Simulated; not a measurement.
# How the atoms of KYSe₂ vibrate

KYSe₂, tetragonal, space group P4̄m2 (No. 115). Drawn are three of the zone-centre modes. The arrows give direction and relative size of each atom's displacement. Modes computed with LDA by density-functional perturbation theory on 2 × 2 × 2 wavevectors (a plane-wave cutoff of 420 eV and 8 × 8 × 6 k-points), at the computed lattice constants.

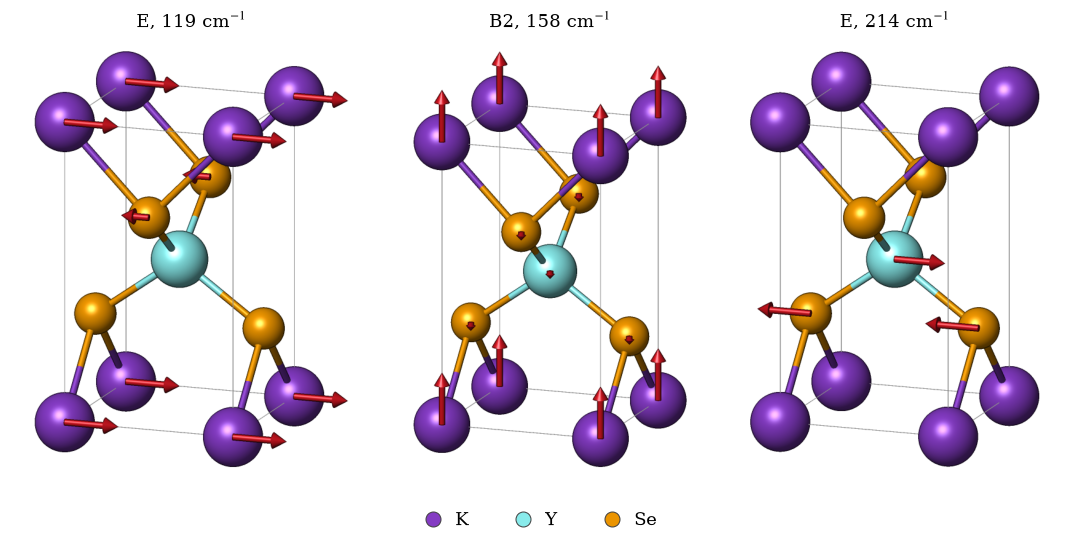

- The E mode at 119 cm⁻¹ is twofold, so the motion can also point elsewhere; in it the Y atom stays at rest and the K atom and the Se atoms move. It absorbs infrared light.
- The B2 mode at 158 cm⁻¹: K has 86 % of the kinetic energy.
- The E mode at 214 cm⁻¹ is twofold, so the motion can also point elsewhere; in it only Y and Se atoms move. It absorbs infrared light.
- For polar vibrations these are the transverse frequencies; the longitudinal partner, which the crystal's own electric field lifts, lies higher.

Away from the zone centre this structure has imaginary frequencies with LDA, so it isn't stable at this level.

This is a hypothetical crystal: its structure was drawn up for calculations, not measured.

The run (DFPT phonons, LDA, KYSe2, 4 atoms, k-mesh 8×8×6, cutoff 420 eV, q-mesh 2×2×2) took 12 min on 4 threads of Arm Neoverse V1, shared host.
